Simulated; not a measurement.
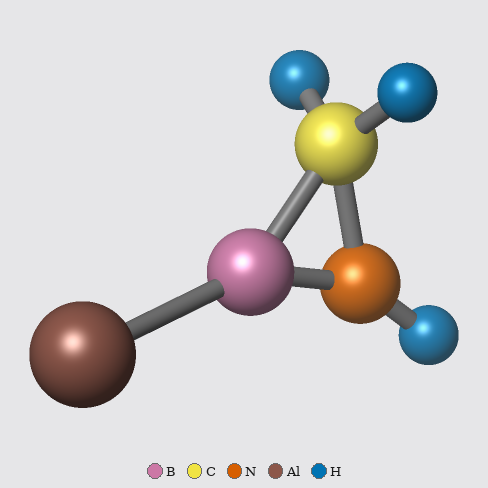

Figure made from data computed with an electronic-structure code.

Identify the structure.

It has 7 atoms: 1 carbon, 3 hydrogen, 1 aluminium, 1 boron and 1 nitrogen (CH₃AlBN). The point group is Cs.

Cost: the run behind this (7 atoms in its input) took 25 s (wall time) on 2 threads of Arm Neoverse V2. The host was shared, so the time is rough. The program was a development build.
